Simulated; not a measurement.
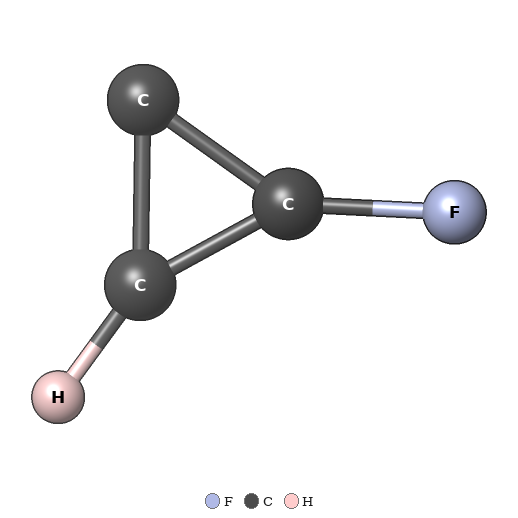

All atoms lie in one plane, which faces the viewer. The computed structure is the end point of a PBE0-D4/def2-TZVP optimisation. No frequency run is at hand to confirm it as a minimum.

Question: List the symmetry elements and name the point group.

Answer: It has 1 mirror plane, so the point group is Cs. The group has 2 operations. The geometry is achiral, and symmetry allows a dipole moment.

Time and hardware: the PBE0-D4/def2-TZVP run behind this (5 atoms in its input) took 6 s of wall time on 2 threads of Intel Xeon 6975P-C. The host was shared, and the program was a development build.
